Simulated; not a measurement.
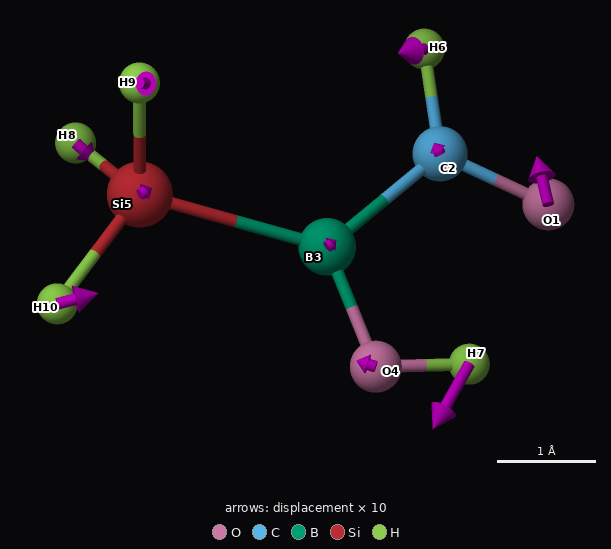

This is a relaxation of CH5BO2Si. The starting structure is drawn; purple arrows show the displacements, 10 times their true length. The two geometries are superimposed by the best rigid fit.

Style: ball-and-stick. Shown at a tilt.

The start comes from PBE-D4/def2-SVP.

The calculation used an electronic-structure code, RKS PBE0-D4/def2-TZVP. (force threshold 0.005 eV/Å; at most 150 steps)

Atoms of which element are displaced furthest, and by how much?

Answer. Hydrogen: up to 0.080 Å, against 0.055 Å for oxygen.

Describe the change and its energy.

Answer. The energy falls by 1.11 kcal/mol in 5 accepted moves (6 points after the start). Largest force component: 1.2 eV/Å at the start, 0.0043 eV/Å at the end. The line search rejected the trial step at point 3 of the run, counted from 0. The largest move after the best rigid fit is that of H7, 0.080 Å. Largest moves by element: H 0.080 Å, O 0.055 Å, Si 0.015 Å, C 0.013 Å, B 0.012 Å. Among the contacts that change: O4–H7 0.999 → 0.976 Å, C2–H6 1.129 → 1.110 Å, Si5–H8 1.510 → 1.491 Å, Si5–H10 1.504 → 1.485 Å. Among the angles between lasting bonds that change: B3–O4–H7 105.6° → 108.8°.

Run time: a run of the PBE0-D4/def2-TZVP relaxation behind this (10 atoms in its input) needed 22 s of wall time on 4 threads of Arm Neoverse V1. The command was `dft run in.yaml --threads 4 --pin off --events-out ev --progress --plain --max-ram 10444MiB`. The host was shared, and the program was a development build.
